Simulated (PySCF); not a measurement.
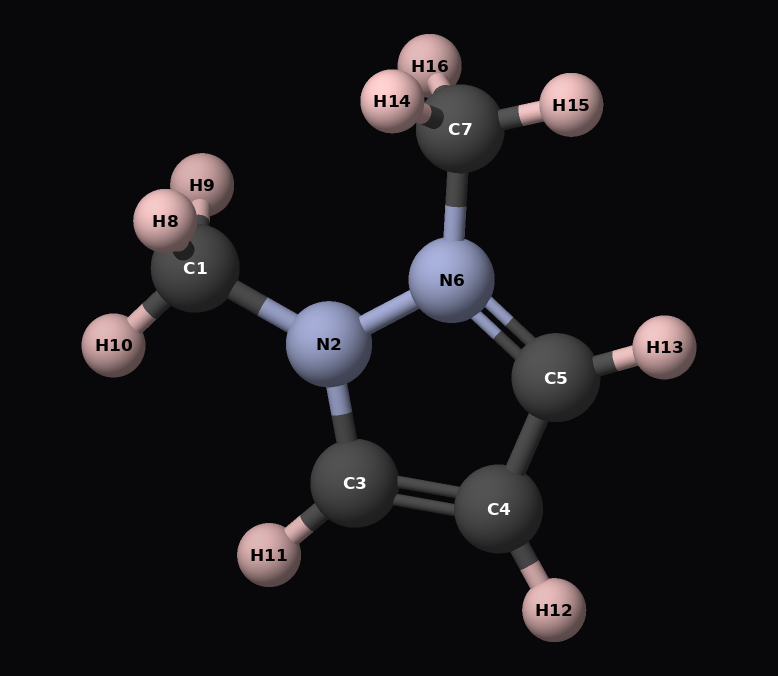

State: charge +1, singlet. The geometry was computed by an optimisation with PBE0-D3(BJ)/def2-SVP. No frequency run is at hand to confirm it as a minimum. Method: TDDFT PBE0/def2-SVPD, vertical, gas phase, core orbitals frozen in the response (PySCF 2.14.0), and the same with a continuum solvent (IEF-PCM, Bondi radii x 1.2, gas-phase geometry).

How do HOMO–LUMO gap (eV), lowest singlet (eV) change in chloroform (ε = 4.7), dimethylsulfoxide (ε = 46.8)?

```csv
medium,HOMO–LUMO gap (eV),lowest singlet (eV)
gas phase,7.06,6.26
chloroform,7.10,6.22
dimethylsulfoxide,7.12,6.23
```

Run times: 3 timed runs behind this (TDDFT PBE0/def2-SVPD; inputs of 16 atoms) took 76 to 77 s of wall time each, on one thread (processor not recorded).
